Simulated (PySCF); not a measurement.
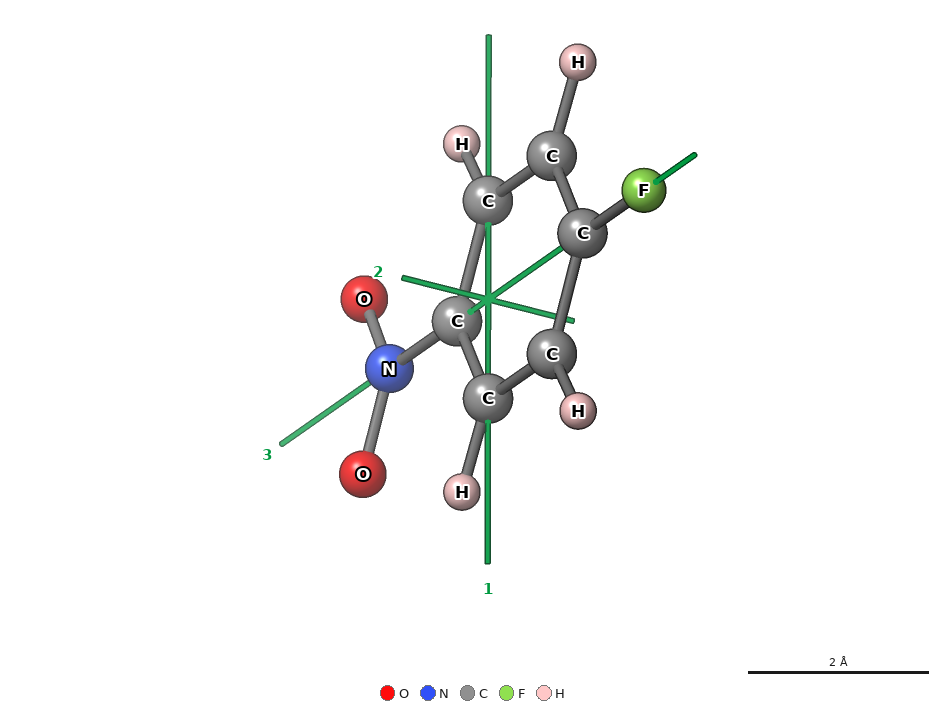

The three principal axes of inertia are drawn and numbered. Depth is shown by fading: the farther an atom, the more it takes the colour of the background. Computed geometry: PBE0-D3(BJ)/def2-TZVP optimisation. No frequency run is at hand to confirm it as a minimum. Masses are those of the most abundant isotopes; constants are for the rigid equilibrium geometry.

Which line is the a axis (least moment of inertia), which b and which c?

Answer. a is line 3, b is line 1, c is line 2; the moments are 126, 622, 748 u Å².

What kind of rotor is it, and what are its rotational constants in MHz?

Answer. An asymmetric top (C2v): A = 4013, B = 812, C = 675 MHz. Ray's parameter κ is −0.92, close to the prolate limit.

Run time: the PBE0-D3(BJ)/def2-TZVP geometry optimisation behind this (14 atoms in its input) took 3.8 min (wall time) on 2 threads of AMD EPYC 9R45, with a peak memory of 2.5 GiB. The host was shared with other jobs, which can slow a run.
